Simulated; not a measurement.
## Electronic structure of H₄O₂Si···NH₃ in real space

| atom | x (Å) | y (Å) | z (Å) |
| --- | --- | --- | --- |
| Si | 0.1614 | -0.4811 | -0.5832 |
| N | -0.5242 | 0.1206 | 2.3112 |
| H | -1.4374 | -0.3509 | 2.3946 |
| H | -0.3726 | 0.5999 | 3.2111 |
| H | 0.6859 | -0.5769 | -1.9896 |
| O | 0.1934 | 1.1142 | -0.1299 |
| H | -0.1546 | 1.1190 | 0.8087 |
| H | -1.2297 | -1.0557 | -0.5328 |
| O | 1.1438 | -1.4136 | 0.4290 |
| H | 1.6663 | -2.1022 | -0.0153 |
| H | 0.1877 | -0.6430 | 2.2643 |

Not at a stationary point (largest force 0.6 eV/Å).

All numbers below come from RKS BLYP/def2-SVP.

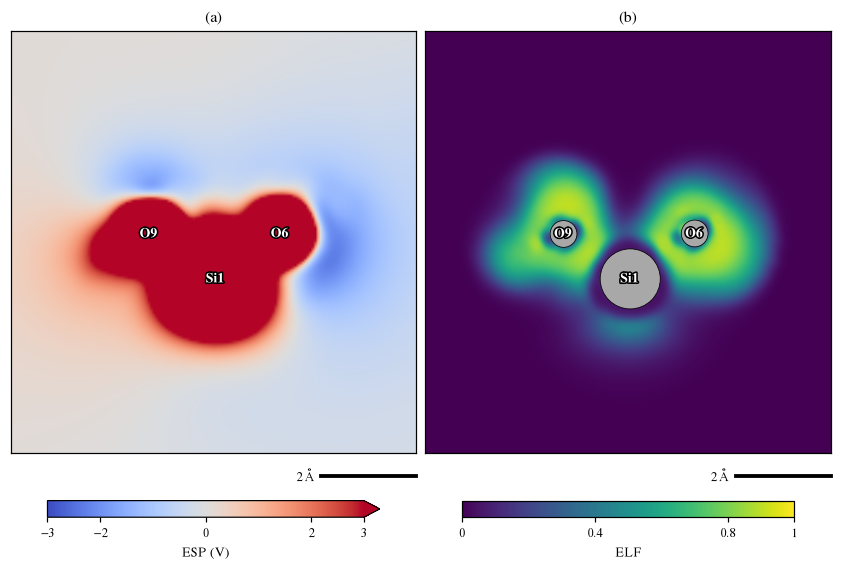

Figure 1. (a) electrostatic potential; (b) ELF on the plane of atoms O6, Si1 and O9. Grey discs cover the atomic cores in the ELF map.

What do the fields say about this system?

Answer.
- Atoms in the plane: Si and O.
- Si–O (1.66 Å): the ELF peaks at about 0.85 between the atoms: a shared but strongly polarised pair.
- The ELF also peaks beside O6 and O9, away from the bonds: lone-pair regions.
- Outside the dense part of the complex the potential is most negative (−2.3 V) near O6.

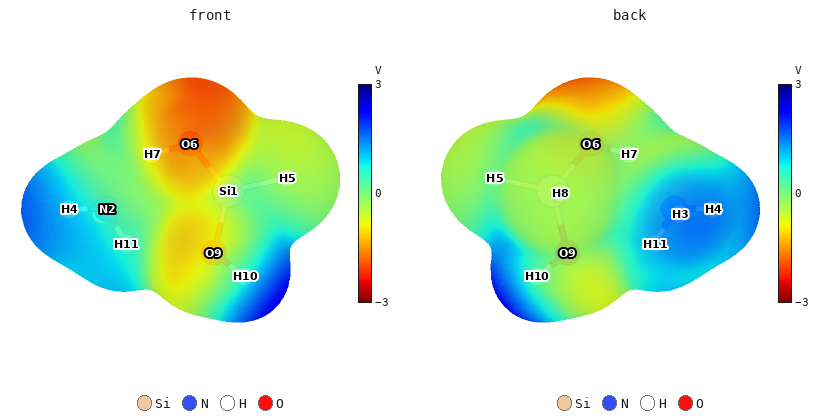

Figure 2. The electrostatic potential painted on the density surface at 0.002 e/bohr³, seen from the front and from behind; red is negative and blue positive.

Describe the electrostatic potential map.

Answer. The most negative region (about −2.0 V, or −46 kcal/mol for a unit charge) lies over O6, the most positive (about +2.3 V, or +53 kcal/mol for a unit charge) over H10. O6 is a likely acceptor of a hydrogen bond.

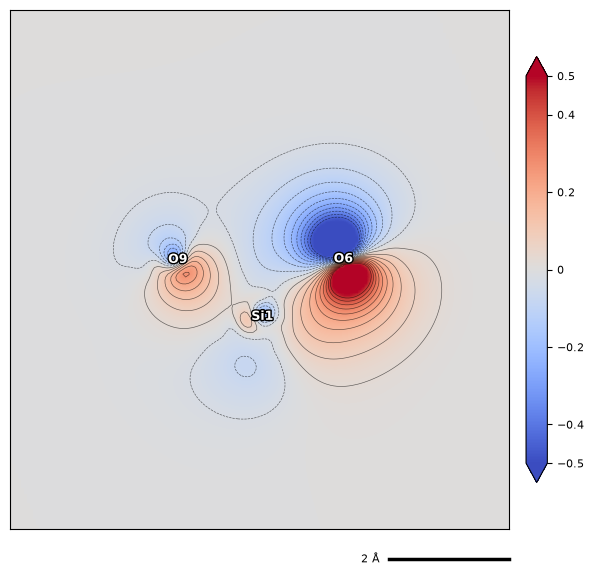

Figure 3. The HOMO on the plane of atoms O6, Si1 and O9 (values in Å⁻³ᐟ²; the overall sign is arbitrary).

Where does this orbital lie, and at what energy?

Answer. Its weight (Hirshfeld) is mainly on O6 (about 65 %), Si1 (about 15 %) and H8 (about 10 %). Its energy is −6.22 eV.

Run time: the BLYP/def2-SVP relaxation behind this (11 atoms in its input) took 43 s of wall time on 2 threads of Arm Neoverse V2, with a peak memory of 0.12 GiB. Command: `dft run input.yaml --threads 2 --pin off --max-ram 3072MiB --backend cpu --events-out ev --progress --plain --runs-dir out`. The host was shared, and the program was a development build.
